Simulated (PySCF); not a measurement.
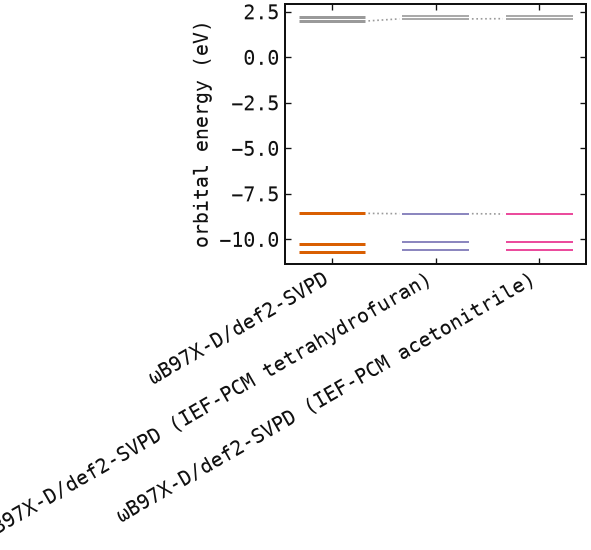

Frontier orbital energies of C₄H₉As, SMILES C1CC[AsH]C1 at one geometry, PySCF 2.14.0, at a PBE0-D3(BJ)/def2-SVP geometry (no frequency check). Empty levels are grey, levels within 0.1 eV stand side by side; all columns show the same few orbitals around the gap. Dotted lines join the HOMOs and the LUMOs.

Compare the HOMO-LUMO separations.

The separation grows from 10.57 eV (ωB97X-D/def2-SVPD) to 10.73 eV (ωB97X-D/def2-SVPD (IEF-PCM acetonitrile)).

```
                                      level  HOMO (eV)  LUMO (eV)  separation (eV)
                          ωB97X-D/def2-SVPD      −8.58       2.00            10.57
ωB97X-D/def2-SVPD (IEF-PCM tetrahydrofuran)      −8.59       2.11            10.70
   ωB97X-D/def2-SVPD (IEF-PCM acetonitrile)      −8.61       2.12            10.73
```

Caveats, for all or some of the runs: empty levels above zero depend strongly on the basis; one conformer of a flexible molecule.

Timing: 3 timed runs behind this (TDDFT wB97X-D/def2-SVPD; inputs of 14 atoms) took 48 to 58 s of wall time each, on one thread (processor not recorded).
